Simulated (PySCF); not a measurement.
# CN (SMILES [C]#N): U-r2SCAN/STO-3G

What is the energy change on altering one bond length of CN at U-r2SCAN/STO-3G? 

Program for the calculation: PySCF 2.14.0.

20 further runs of the same task are left out: 6 that didn't finish, 14 set aside as unsound or not needed.

**1. Starting point**

The species is CN (2 atoms), meant as a doublet with charge 0. As SMILES, `[C]#N`. Geometry: relaxed at PBE0-D4/def2-TZVP.

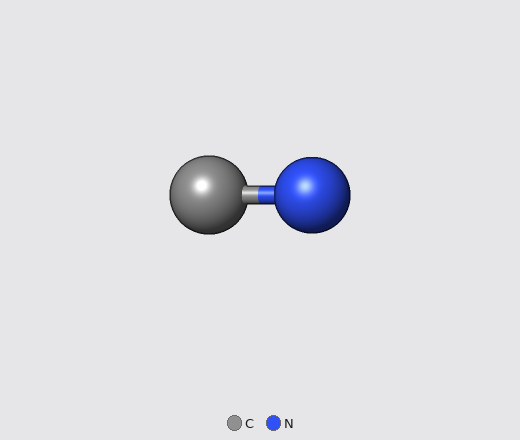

Viewed from a chosen angle; carbon grey, nitrogen blue.

**2. The energy at U-r2SCAN/STO-3G**

The input, input.py:

```python
from pyscf import gto, dft

mol = gto.Mole()
mol.atom = '''
C    0.495600  -0.160400   0.255200
N   -0.495600   0.160400  -0.255200
'''
mol.basis = 'sto-3g'
mol.charge = 0
mol.max_memory = 1860
mol.spin = 1
mol.verbose = 3
mol.build()

mf = dft.UKS(mol, xc='r2scan')
mf.conv_tol = 1e-10
mf.grids.level = 5
mf.kernel()
if not mf.converged:
    mf = mf.newton().run(mf.mo_coeff, mf.mo_occ)

e_final = mf.e_tot
print('E = %.10f Eh' % e_final)
```

Launch:

```console
$ OMP_NUM_THREADS=1 python input.py
```

Standard output:

```text
WARN: HOMO -0.246607035983279 >= LUMO -0.246607035983278

converged SCF energy = -91.4717691143258  <S^2> = 0.75867706  2S+1 = 2.0086583
E = -91.4717691143 Eh
```

It took 2.5 s on 1 thread of Arm Neoverse V1, shared host; peak memory 0.16 GiB.

**3. The distorted shape**

The input, run.py:

```python
from pyscf import gto, dft

system = gto.M(
    atom='''
C    0.991206  -0.320802   0.510403
N   -0.495600   0.160400  -0.255200
''',
    max_memory=1860,
    charge=0,
    verbose=3,
    basis='sto-3g',
    spin=1,
)

mf = dft.UKS(system)
mf.xc = 'r2scan'
mf.conv_tol = 1e-10
mf.grids.level = 5
mf.kernel()
if not mf.converged:
    mf = mf.newton().run(mf.mo_coeff, mf.mo_occ)

e_tot = mf.e_tot
print('E(%s) = %.9f' % ('R2SCAN', e_tot))
```

Launch:

```console
$ OMP_NUM_THREADS=1 python run.py
```

Standard output:

```text
converged SCF energy = -91.3201878077834  <S^2> = 1.3598076  2S+1 = 2.5375639
E(R2SCAN) = -91.320187808
```

It took 4.8 s on 1 thread of Arm Neoverse V1, shared host; peak memory 0.16 GiB.

**4. Results**

Level: U-r2SCAN/STO-3G.

```
                                                         quantity         value
                                        first shape: total energy  -91.47177 Eh
                                       first shape: dipole moment        1.10 D
                  first shape: HOMO energy (highest over α and β)      -7.71 eV
                   first shape: LUMO energy (lowest over α and β)      -4.42 eV
                                                first shape: ⟨S²⟩         0.759
                                    distorted shape: total energy  -91.32019 Eh
                                   distorted shape: dipole moment        0.39 D
              distorted shape: HOMO energy (highest over α and β)      -3.97 eV
               distorted shape: LUMO energy (lowest over α and β)      -2.57 eV
                                            distorted shape: ⟨S²⟩         1.360
energy change with the C1–N2 bond stretched from 1.160 to 1.740 Å      4.125 eV
```

In words: With the C1–N2 bond stretched from 1.160 to 1.740 Å the energy rises by 4.12 eV (398 kJ/mol). The first shape isn't relaxed at this level, so the change isn't measured from a minimum. The minimal basis adds a large error of its own. ⟨S²⟩ (distorted shape) is 1.36 where a pure doublet has 0.75: the reference is spin-contaminated.
